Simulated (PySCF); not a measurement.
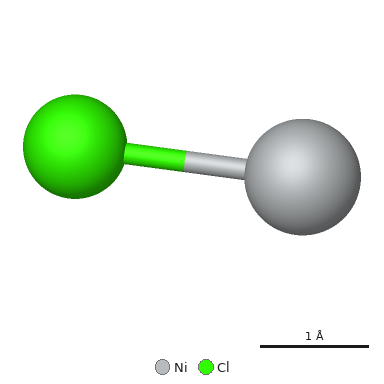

A diatomic species, drawn at its M06-2X/def2-TZVPP (UKS) bond length. Charge 0, doublet. Singly occupied orbitals: π↑. Program: PySCF 2.14.0; Ni def2-TZVPP, Cl def2-TZVPP; non-relativistic.

Give the equilibrium distance, the harmonic wavenumber and the dissociation energy to ground-configuration atoms with BHandHLYP/def2-TZVPP (UKS); CCSD(T)/def2-TZVPP (UHF); M06-2X/def2-TZVPP (UKS); TPSSh/def2-TZVPP (UKS).

The species is NiCl.

```tsv
level	r_e (Å)	ω_e (cm⁻¹)	D_e (eV)
BHandHLYP/def2-TZVPP (UKS)	2.123	390	3.19
CCSD(T)/def2-TZVPP (UHF)	2.093	401	3.83
M06-2X/def2-TZVPP (UKS)	2.148	388	3.91
TPSSh/def2-TZVPP (UKS)	2.066	411	4.35
```
